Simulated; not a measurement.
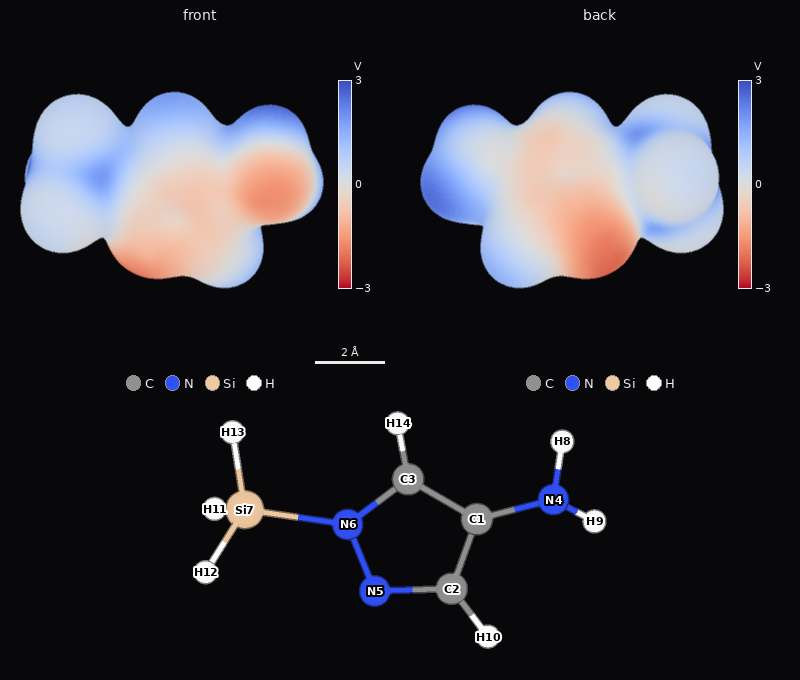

The picture shows: C3H7N3Si (SMILES Nc1cnn([SiH3])c1). The molecular electrostatic potential painted on the density surface at 0.004 e/bohr³, seen from the front and from behind; the colour scale runs from red (negative) to blue (positive). The bare structure is drawn below in the same view.

Geometry: B3LYP/def2-SVP.

All numbers below come from isolated molecule in a Gaussian basis; Kohn-Sham density functional theory, functional PBE0.

Input file:

```
crystal:
  periodic: [false, false, false]
  atoms:
    - {symbol: C, position_ang: [-0.233856, 1.949686, -1.444712]}
    - {symbol: C, position_ang: [-0.127930, 0.683376, -2.093244]}
    - {symbol: C, position_ang: [-0.048329, 1.653871, -0.104270]}
    - {symbol: N, position_ang: [-0.406209, 3.194191, -2.056304]}
    - {symbol: N, position_ang: [0.098317, -0.295168, -1.228211]}
    - {symbol: N, position_ang: [0.151161, 0.289694, -0.012032]}
    - {symbol: Si, position_ang: [0.466971, -0.759162, 1.389158]}
    - {symbol: H, position_ang: [-0.792001, 3.907493, -1.445308]}
    - {symbol: H, position_ang: [-0.938711, 3.151846, -2.920157]}
    - {symbol: H, position_ang: [-0.210198, 0.469788, -3.159917]}
    - {symbol: H, position_ang: [-0.594853, -1.792565, 1.500154]}
    - {symbol: H, position_ang: [1.797492, -1.407629, 1.256343]}
    - {symbol: H, position_ang: [0.443812, 0.141740, 2.573943]}
    - {symbol: H, position_ang: [-0.037434, 2.296582, 0.773557]}
basis:
  gaussian: {orbitals: def2-SVPD}
hamiltonian: {xc: pbe0}
output: {forces: true, orbitals: {seedname: orbitals}}
```

Command:

```sh
dft run input.yaml --threads 2 --pin off --max-ram 5220MiB --events-out events.jsonl --progress --plain --runs-dir runs
```

Question: Where is the surface potential most negative and most positive?

Answer: The most negative region (about −2.1 V) lies over N5, the most positive (about +2.5 V) over Si7, H8 and H9. N5 is a likely acceptor of a hydrogen bond.

Question: How polar is the molecule by this calculation?

Answer: Its dipole moment is 2.52 D.

The run behind this (14 atoms in its input) needed 4.8 s on 2 threads of Intel Xeon 6975P-C (Granite Rapids). The host was shared with other jobs. The program was a development build.
